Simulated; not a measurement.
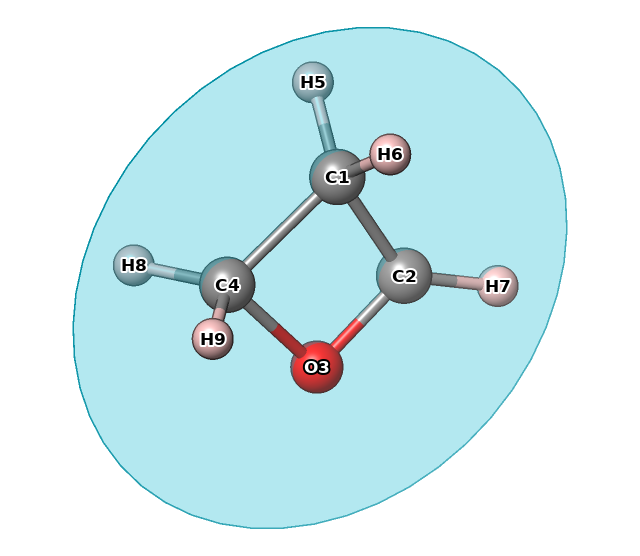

A disc through the centre of mass is drawn in. Atoms fade into the background with distance from the viewer. Charge +1, singlet. The computed structure is the end point of a PBE0-D4/def2-TZVP optimisation. No frequency run is at hand to confirm it as a minimum.

Is the plane of the disc a mirror plane of the structure?

Yes. The reflection leaves C1, C2, O3, C4, H7 in place and moves H5 ↔ H6; H8 ↔ H9. The point group is Cs.

A run of the PBE0-D4/def2-TZVP calculation behind this (9 atoms in its input) took 35 s of wall time on 2 threads of Intel Xeon Platinum 8259CL. The host was shared, and the program was a development build.
